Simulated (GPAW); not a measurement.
# The band structure of GaS

A single layer of GaS with a hexagonal cell, 4.6 Å from its lowest to its highest nuclei; a = 3.550 Å in the plane. The bands below were calculated in GPAW with the LDA functional (a plane-wave cutoff of 450 eV). Dots are the computed points. Zero is the top of the valence band.

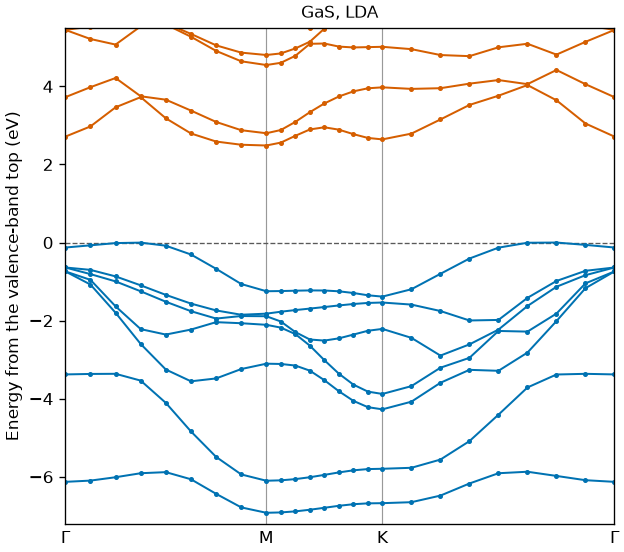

Along this path the valence-band top lies between Γ and K (about 25 % of the way from Γ) and the conduction-band bottom at M. That makes an indirect gap of 2.49 eV. Vertical transitions start at 2.84 eV, at Γ. Another maximum, between Γ and M (about 37 % of the way from Γ), lies only 2 meV lower. The uppermost set of filled bands, seven in number, spans 6.9 eV on these lines. Gaps from LDA tend to fall short of measured ones, often by a third or more.

| point | highest filled (eV) | lowest empty (eV) | difference (eV) |
| --- | --- | --- | --- |
| Γ | −0.13 | 2.71 | 2.84 |
| M | −1.25 | 2.49 | 3.73 |
| K | −1.38 | 2.64 | 4.03 |

Wall times in the study that this comes from, which may hold more runs than are used here (GPAW, LDA, GaS, 4 atoms, cutoff 450 eV), all on 16 MPI ranks of AMD EPYC 7R43 (Zen 3), shared host:

| run | k-mesh | wall time |
| --- | --- | --- |
| SCF | 12×12×1 | 11 s |
| bands | – | 9.1 s |

Each time is that of one step. Some steps read the files of earlier runs, which need not all be listed here.
